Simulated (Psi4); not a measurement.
**CH5N (SMILES CN): MP2/aug-cc-pVDZ**

What is the vertical electron affinity of CH5N at MP2/aug-cc-pVDZ? 

Program for the calculation: Psi4 1.11.

## 1. The system as given

The species is CH5N (7 atoms), meant as a singlet with charge 0. SMILES: `CN`. The coordinates come from a PBE0-D4/def2-TZVP relaxation.

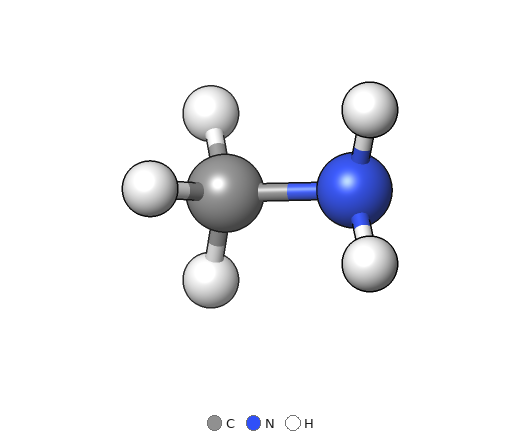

Viewed from a chosen angle; carbon grey, nitrogen blue, hydrogen white.

## 2. The energy at MP2/aug-cc-pVDZ

Contents of run.py:

```python
import numpy as np
from ase.calculators.psi4 import Psi4
from ase import Atoms

a = Atoms(['C', 'N', 'H', 'H', 'H', 'H', 'H'], positions=[
    [-0.473800, -0.138400, -0.281500],
    [0.801600, 0.390900, 0.170500],
    [-0.984400, -0.806400, 0.427500],
    [-0.327200, -0.690700, -1.212500],
    [-1.150500, 0.689300, -0.505500],
    [1.448000, -0.360600, 0.373500],
    [0.686300, 0.915800, 1.027900],
])
calc = Psi4(atoms=a, method='mp2', basis='aug-cc-pVDZ', memory='1600MB', num_threads=1, charge=0, multiplicity=1, label='calc')
calc.psi4.set_options({'puream': True, 'e_convergence': 1e-09, 'd_convergence': 1e-08, 'scf_type': 'pk', 'num_frozen_docc': 2, 'mp2_type': 'conv'})
a.calc = calc

print(f'energy: {a.get_potential_energy():.6f} eV')
```

Command:

```bash
python run.py
```

calc.dat:

```text
[...]
  Running in c1 symmetry.
[...]
  Nuclear repulsion =   42.140878598199343
[...]
  Multiplicity = 1
[...]
  Nalpha       = 9
  Nbeta        = 9
[...]
    Number of basis functions: 91
[...]
   @RHF iter   1:   -95.11378616110476   -4.97839e-01   5.07631e-03 DIIS/ADIIS
[...]
   @RHF iter  11:   -95.23078903766684   -4.46221e-12   3.86644e-09 DIIS
[...]
    Orbital Energies [Eh]
    ---------------------
    Doubly Occupied:
       1A    -15.547681     2A    -11.248624     3A     -1.174315
       4A     -0.895525     5A     -0.663957     6A     -0.604210
       7A     -0.558048     8A     -0.514552     9A     -0.388832
[...]
  @RHF Final Energy:   -95.23078903766684
   => Energetics <=
    Nuclear Repulsion Energy =             42.1408785981993432
    One-Electron Energy =                -211.5518455780706688
    Two-Electron Energy =                  74.1801779422044802
    Total Energy =                        -95.2307890376668382
[...]
 Multipole Moments:
 ------------------------------------------------------------------------------------
     Multipole            Electronic (a.u.)      Nuclear  (a.u.)        Total (a.u.)
 ------------------------------------------------------------------------------------
 L = 1.  Multiply by 2.5417464519 to convert [e a0] to [Debye]
 Dipole X            :          0.9143022           -1.0956830           -0.1813808
 Dipole Y            :          0.4605731           -0.7749266           -0.3143535
 Dipole Z            :          0.1659904            0.2360722            0.4020626
 Magnitude           :                                                    0.5416377
[...]
	SCS-MP2 Total Energy (a.u.)        :   -95.57407791627098
	SOS-MP2 Total Energy (a.u.)        :   -95.57450792980876
	SCSN-MP2 Total Energy (a.u.)       :   -95.36812131622646
[...]
	SOS-PI-MP2 Total Energy (a.u.)     :   -95.60094784458892
[...]
	MP2 Total Energy (a.u.)            :   -95.57321788919538
[...]
```

On the terminal:

```text
energy: -2600.679726 eV
```

It took 3.9 s on 1 thread of Intel Xeon 6975P-C (Granite Rapids), shared host; peak memory 0.49 GiB.

## 3. The doublet anion at the same level

Contents of calc.dat:

```
memory 1600 MB

molecule system {
  -1 2
  C     -0.473800    -0.138400    -0.281500
  N      0.801600     0.390900     0.170500
  H     -0.984400    -0.806400     0.427500
  H     -0.327200    -0.690700    -1.212500
  H     -1.150500     0.689300    -0.505500
  H      1.448000    -0.360600     0.373500
  H      0.686300     0.915800     1.027900
  symmetry c1
  no_reorient
  no_com
}

set basis aug-cc-pVDZ
set reference uhf
set puream true
set e_convergence 1e-09
set d_convergence 1e-08
set scf_type pk
set num_frozen_docc 2
set mp2_type conv
set maxiter 100

e, wfn = energy("mp2", return_wfn=True)
```

Command:

```bash
psi4 -n 1 calc.dat calc.out
```

calc.out:

```text
[...]
  Running in c1 symmetry.
[...]
  Nuclear repulsion =   42.140878598199343
[...]
  Multiplicity = 2
[...]
  Nalpha       = 10
  Nbeta        = 9
[...]
    Number of basis functions: 91
[...]
   @UHF iter   1:   -94.97350193481647   -3.57555e-01   6.07304e-03 ADIIS/DIIS
[...]
   @UHF iter  17:   -95.19538807897479   -2.16431e-11   9.46867e-09 DIIS
[...]
   @S^2 Observed:                7.501920553E-01
[...]
    Orbital Energies [Eh]
    ---------------------
    Alpha Occupied:
       1A    -15.407807     2A    -11.110537     3A     -1.035552
       4A     -0.759405     5A     -0.524621     6A     -0.466344
       7A     -0.420969     8A     -0.377308     9A     -0.249915
      10A      0.034858
    Alpha Virtual:
      11A      0.136219    12A      0.139146    13A      0.151340
      14A      0.179891    15A      0.222302    16A      0.262969
      17A      0.265293    18A      0.282748    19A      0.289751
      20A      0.311066    21A      0.325011    22A      0.400987
      23A      0.421335    24A      0.427241    25A      0.448171
[...]
  @UHF Final Energy:   -95.19538807897479
   => Energetics <=
    Nuclear Repulsion Energy =             42.1408785981993432
    One-Electron Energy =                -214.0111041618523586
    Two-Electron Energy =                  76.6748374846782212
    Total Energy =                        -95.1953880789747870
  UHF NO Occupations:
  HONO-2 :    8  A 1.9999791
  HONO-1 :    9  A 1.9999688
[...]
 Multipole Moments:
 ------------------------------------------------------------------------------------
     Multipole            Electronic (a.u.)      Nuclear  (a.u.)        Total (a.u.)
 ------------------------------------------------------------------------------------
 L = 1.  Multiply by 2.5417464519 to convert [e a0] to [Debye]
 Dipole X            :         -4.7404801            4.6120656           -0.1284146
 Dipole Y            :         -2.5233054            3.1242842            0.6009788
 Dipole Z            :         -0.5947373           -0.7267887           -1.3215260
 Magnitude           :                                                    1.4574282
[...]
	SCS-MP2 Total Energy (a.u.)        :   -95.54368516497065
	SOS-MP2 Total Energy (a.u.)        :   -95.51662919006228
	SCSN-MP2 Total Energy (a.u.)       :   -95.33824362649106
[...]
	SOS-PI-MP2 Total Energy (a.u.)     :   -95.57016937524352
[...]
	MP2 Total Energy (a.u.)            :   -95.54425692960618
[...]
```

Run time: 4.8 s. Hardware: 1 thread of Intel Xeon 6975P-C (Granite Rapids), shared host; peak memory 0.48 GiB.

## 4. What came out

Level: MP2/aug-cc-pVDZ, 2 core orbitals frozen.

```
                                                                 quantity         value
                                               singlet CH5N: total energy  -95.57322 Eh
                        singlet CH5N: HOMO energy (Hartree–Fock orbitals)     -10.58 eV
                        singlet CH5N: LUMO energy (Hartree–Fock orbitals)       0.98 eV
                      singlet CH5N: HOMO–LUMO gap (Hartree–Fock orbitals)      11.56 eV
                singlet CH5N: correlation energy (2 core orbitals frozen)    -342.4 mEh
                                              doublet anion: total energy  -95.54426 Eh
doublet anion: HOMO energy (Hartree–Fock orbitals) (highest over α and β)       0.95 eV
 doublet anion: LUMO energy (Hartree–Fock orbitals) (lowest over α and β)       3.71 eV
               doublet anion: correlation energy (2 core orbitals frozen)    -348.9 mEh
                         doublet anion: ⟨S²⟩ of the reference determinant         0.750
                        vertical electron affinity (to the doublet anion)     -0.788 eV
```

**Reading.** The anion lies 0.79 eV (18.2 kcal/mol) above the neutral: the electron isn't bound at this level, and such a value depends on the basis. The HOMO (doublet anion) lies at positive energy, 0.95 eV: the electron is unbound at this level or held by a compact basis; values depend on the basis.
